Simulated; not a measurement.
# CH5AlBNO (SMILES B[N]1[AlH][CH]1O): what the fields show

| atom | x (Å) | y (Å) | z (Å) |
| --- | --- | --- | --- |
| B | 0.2356 | 1.2856 | 0.9338 |
| N | -0.1470 | -0.0332 | 0.6409 |
| Al | -0.6294 | -1.7503 | 0.8180 |
| C | -0.3594 | -0.5841 | -0.7266 |
| O | 0.8483 | -0.6227 | -1.4419 |
| H | 0.3879 | 1.6125 | 2.0899 |
| H | 0.3844 | 2.0895 | 0.0399 |
| H | -0.7738 | -2.8610 | 1.9231 |
| H | -1.1548 | -0.0652 | -1.2905 |
| H | 0.6465 | -0.8131 | -2.3676 |

Theory: RKS B3LYP-D4/def2-SVP.

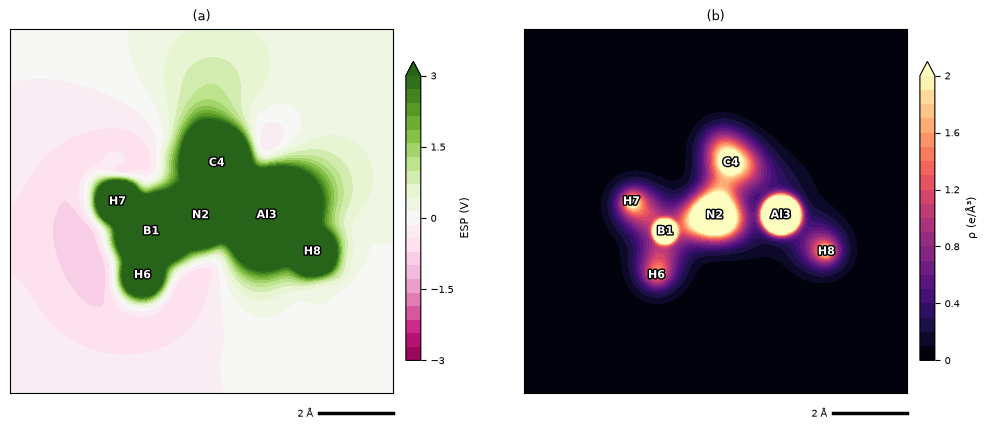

Figure 1. (a) electrostatic potential; (b) electron density on the plane of atoms N2, Al3 and H8.

> What do the fields say about this system?

The section cuts through B, N, Al, C and H sites. B–N (1.40 Å): ρ is about 1.9 e/Å³ halfway. C–N (1.49 Å): ρ at the midpoint is about 1.8 e/Å³. Al–N (1.79 Å): the density is about 0.75 e/Å³ at the midpoint. C–Al (1.95 Å): the density is about 0.62 e/Å³ at the midpoint. In this plane, outside the dense part of the molecule, the potential is most negative (−1.0 V) near H7.

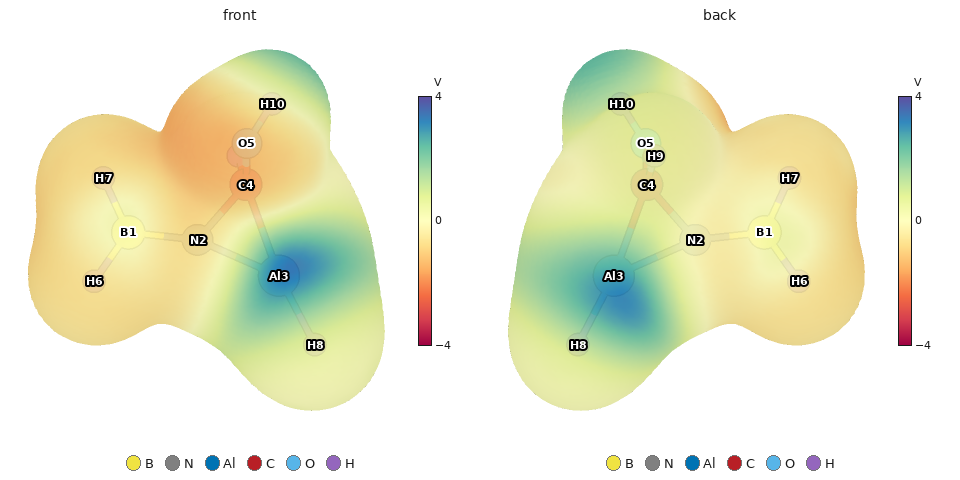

Figure 2. The electrostatic potential painted on the density surface at 0.002 e/bohr³, seen from the front and from behind; red is negative and blue positive.

> Which sites attract a positive test charge, and which a negative one?

A positive charge is drawn to the negative regions and a negative charge to the positive ones. The most negative region (about −1.6 V) lies over O5, the most positive (about +3.2 V) over Al3. O5 is a likely acceptor of a hydrogen bond.

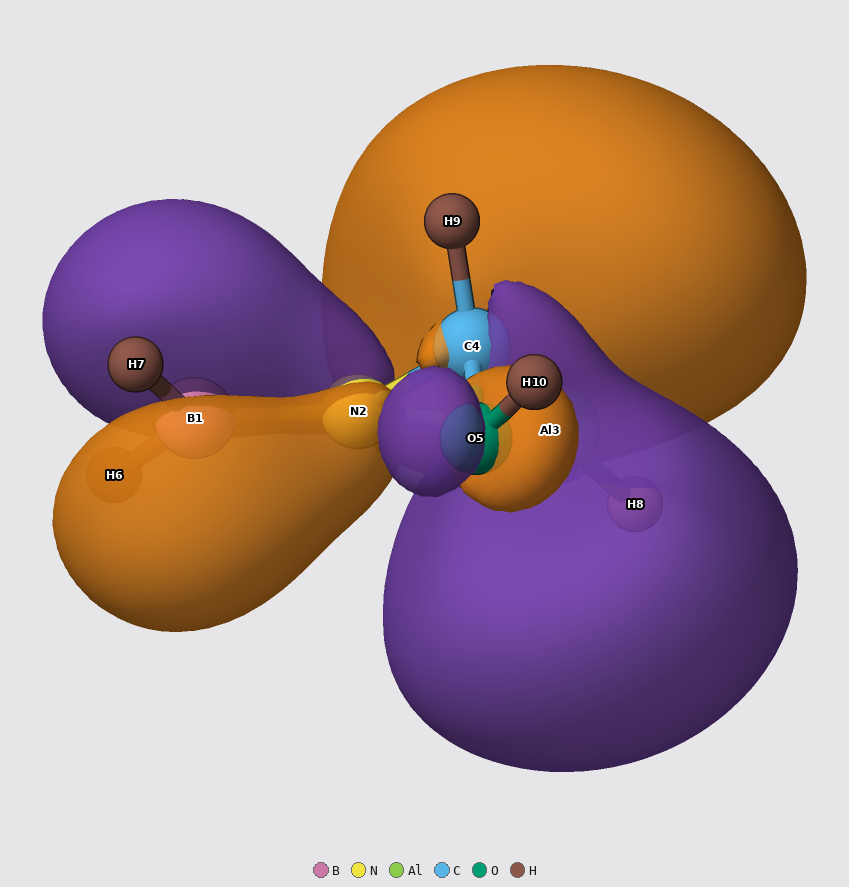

Figure 3. The LUMO at ±0.05 Å⁻³ᐟ² (orange and purple are the two phases), seen from one side.

> What is the character of this orbital?

By Hirshfeld shares it lies mainly on Al3 (about 70 %) and B1 (about 10 %). Its energy is −1.61 eV.

The B3LYP-D4/def2-SVP relaxation behind this (10 atoms in its input) took 38 s of wall time on 2 threads of Intel Xeon 6975P-C (Granite Rapids), with a peak memory of 0.22 GiB. Launch command: `dft run input.yaml --threads 2 --pin off --max-ram 3072MiB --backend cpu --events-out ev --progress --plain --runs-dir out`. The host was shared, so the time is rough. The program was a development build.
